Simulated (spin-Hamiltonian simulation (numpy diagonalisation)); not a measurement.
# EPR of Mo⁵⁺ as the crystal turns

Each point is a computed resonance of Mo⁵⁺ at 9.5 GHz for one direction of the field in the zy plane. Spin S = 1/2; g = 1.9453, 1.9644 and 1.8990 along x, y and z. Nuclei are left out.

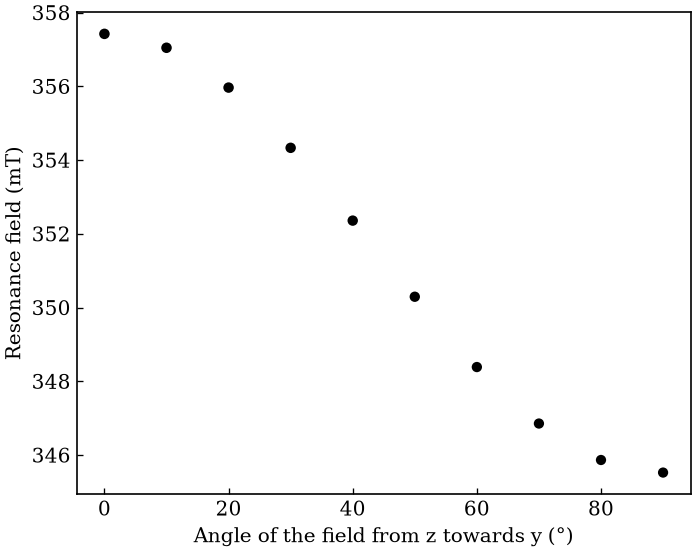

A spin 1/2 has one line at each angle. It sits at 357.4 mT with the field along z and at 345.5 mT along y, which gives g = 1.899 and 1.964 by hν = g μ_B B. In between g follows g² = gz² cos²θ + gy² sin²θ.
